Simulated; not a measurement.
**C$_{3}$H$_{8}$N$_{2}$Si$_{3}$: density, localisation and related maps**

```xyz
16

C     0.4254   -2.3401    1.3895
C     0.2005   -1.2352    0.6700
C     2.5878   -0.2361   -1.0939
N    -0.1857    0.8650   -0.6984
N     3.4206   -0.5346   -1.8466
Si   -1.2683   -0.4745   -0.2468
Si   -0.4253    2.3038   -1.6668
Si    1.2335    0.2264    0.1079
H     1.4082   -2.5702    1.8199
H    -0.3598   -3.0809    1.5866
H    -2.4261   -0.0430    0.5893
H    -1.7915   -1.2488   -1.4095
H     0.7336    3.2142   -1.4441
H    -0.5225    1.9816   -3.1201
H    -1.6879    2.9847   -1.2563
H     1.8800    1.1196    1.1031
```

Geometry: B3LYP-D3(BJ)/def2-SVP.

Computed with isolated molecule in a Gaussian basis; Kohn-Sham density functional theory, functional PBE0.

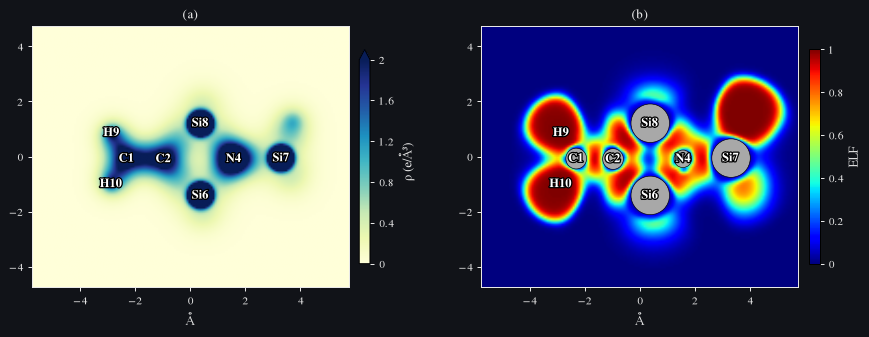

Figure 1. (a) total electron density; (b) ELF on the plane of atoms C2, C1 and H9. Grey discs cover the atomic cores in the ELF map.

Question: What do the fields say about this system?

Answer:
- Atoms in the plane: C, N, Si and H.
- C–C (1.34 Å): ρ at the midpoint is about 2.2 e/Å³; the ELF peaks at about 0.95 between the atoms; a multiple bond.
- Si–N (1.75 Å): ρ is about 1 e/Å³ halfway; the ELF peaks at about 0.90 between the atoms; a shared but strongly polarised pair.
- C–Si (1.89 Å): ρ at the midpoint is about 0.91 e/Å³; the ELF peaks at about 0.95 between the atoms; localised, covalent bonding.
- C–H (1.10 Å): ρ is about 2 e/Å³ halfway; the ELF climbs to about 1 towards the hydrogen, as it does in any bond to H: a covalent bond by its length.

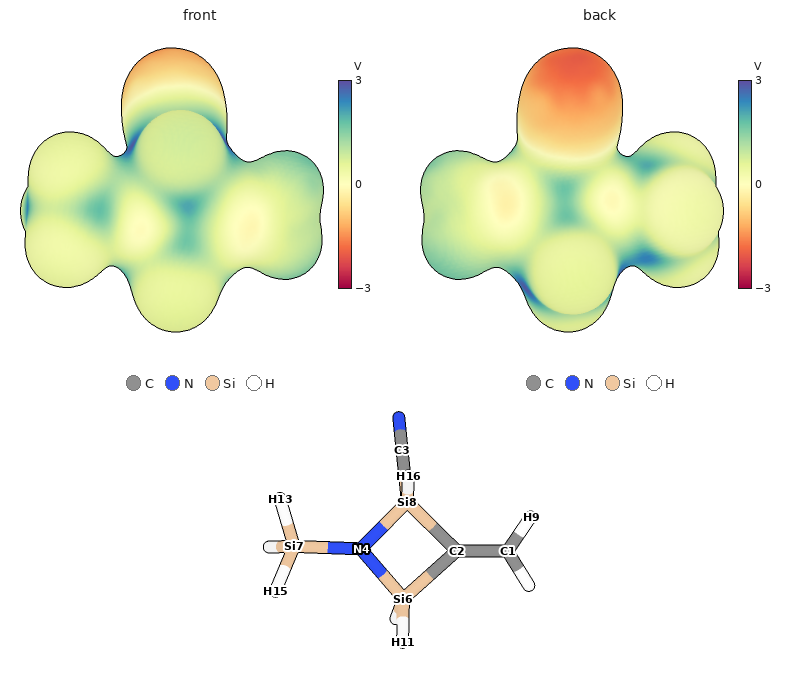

Figure 2. The electrostatic potential painted on the density surface at 0.004 e/bohr³, seen from the front and from behind; the colour scale runs from red (negative) to blue (positive). The bare structure is drawn below in the same view.

Question: Which sites attract a positive test charge, and which a negative one?

Answer: A positive charge is drawn to the negative regions and a negative charge to the positive ones. The most negative region (about −1.9 V) lies over N5, the most positive (about +2.7 V) over Si6 and Si8. N5 is a likely acceptor of a hydrogen bond.

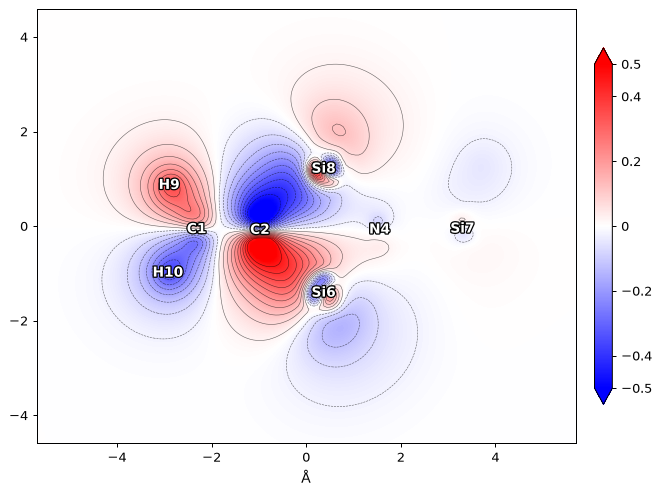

Figure 3. The HOMO−1 on the plane of atoms Si6, N4 and Si7 (values in Å⁻³ᐟ²; the overall sign is arbitrary).

Question: What is the character of this orbital?

Answer: By Hirshfeld shares it lies mainly on C2 (about 30 %), Si6 (about 15 %), Si8 (about 15 %) and C1 (about 10 %). Its energy is −8.34 eV.

The run behind this (16 atoms in its input) took 8.7 s (wall time) on 4 threads of Arm Neoverse V2. The command was `dft run input.yaml --threads 4 --pin off --max-ram 7830MiB --events-out events.jsonl --progress --plain --runs-dir runs`. The host was shared, and the program was a development build.
